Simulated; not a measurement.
# How the atoms of SiTe₂ vibrate

A single layer of SiTe₂ with a hexagonal cell, 3.8 Å from its lowest to its highest nuclei. The arrows show how the atoms move in two of the vibrations at the zone centre; half a period later all arrows turn round. Modes computed with LDA by linear response (a plane-wave cutoff of 420 eV and 12 × 12 × 1 k-points).

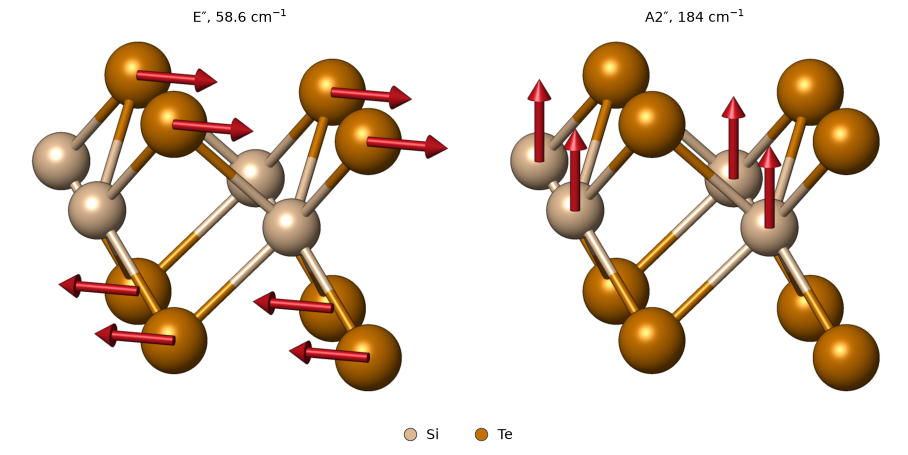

- The E″ mode at 58.6 cm⁻¹ is twofold, so the motion can also point elsewhere; in it only Te atoms move.
- The A2″ mode at 184 cm⁻¹: Si has 90 % of the kinetic energy.

Run time: 1.8 min on 2 threads of Arm Neoverse V1, shared host (DFPT phonons, LDA, SiTe2, 3 atoms, k-mesh 12×12×1, cutoff 420 eV).
